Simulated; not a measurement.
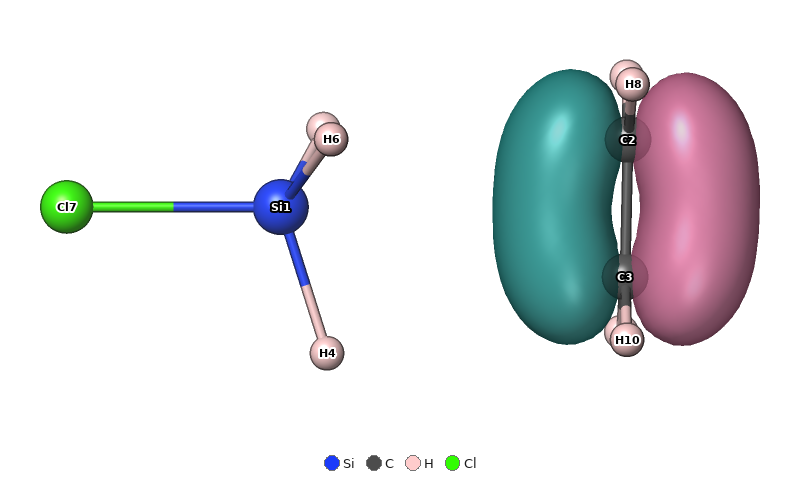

Figure 1: ClH3Si···C2H4. The HOMO at ±0.2 Å⁻³ᐟ² (teal and pink are the two phases), seen across its widest extent.

The product side of a reaction path; geometry: PBE0-D4/def2-TZVP.

All numbers below come from RKS PBE0-D4/def2-TZVPP.

```xyz
11

Si   -1.1400    1.3298    0.0957
C     1.5078   -0.7856   -0.2846
C     0.5476   -1.6081    0.1114
H    -1.8519    0.0942    0.4904
H    -0.6667    1.2507   -1.3033
H    -0.0301    1.6283    1.0266
Cl   -2.4856    2.8898    0.2106
H     2.1627   -0.2920    0.4251
H     1.6820   -0.5779   -1.3347
H     0.3776   -1.8217    1.1611
H    -0.1032   -2.1075   -0.5984
```

Question: Where does this orbital lie, and at what energy?

Answer: Its weight (Hirshfeld) is mainly on C2 (about 40 %) and C3 (about 40 %); π-bonding across C2–C3. Its energy is −8.25 eV.

Run time: the PBE0-D4/def2-TZVPP run behind this (11 atoms in its input) took 2.2 s on 4 threads of Arm Neoverse V2. The command was `dft run in.yaml --threads 4 --pin off --events-out ev --progress --plain --max-ram 9574MiB`. The host was shared, and the program was a development build.
